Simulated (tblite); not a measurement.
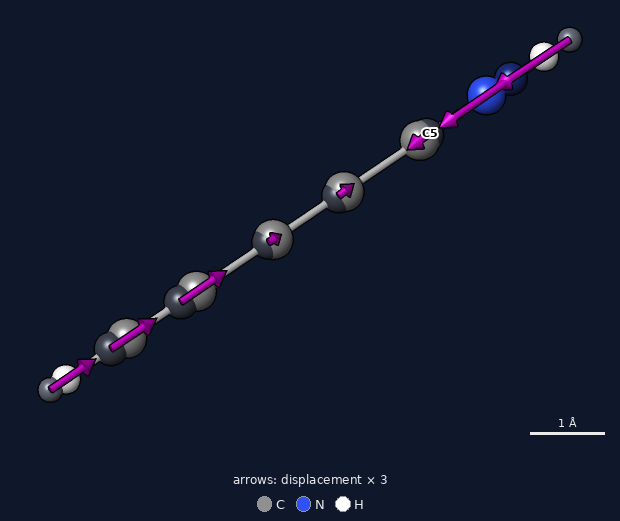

This is a relaxation of C$_{5}$H$_{2}$N (charge +1). The starting structure is drawn faded, the final one solid; purple arrows show the displacements, magnified 3 times. The two geometries are superimposed by the best rigid fit.

The picture is a ball-and-stick view, seen from a free direction.

Computed with GFN2-xTB geometry optimisation, gas phase in tblite. 

> What happened in the run?

Over 15 geometry steps the energy falls by 4.894 eV. The largest move after the best rigid fit is that of an H atom, 0.44 Å. By element the largest moves are H 0.44 Å, N 0.43 Å, C 0.27 Å. Among the contacts that change: C–N 1.463 → 1.159 Å, C–C 1.539 → 1.318 Å, C–C 1.527 → 1.334 Å, C–C 1.212 → 1.231 Å. The run took 0.04 s on 1 thread of Arm Neoverse V2, on a shared host.
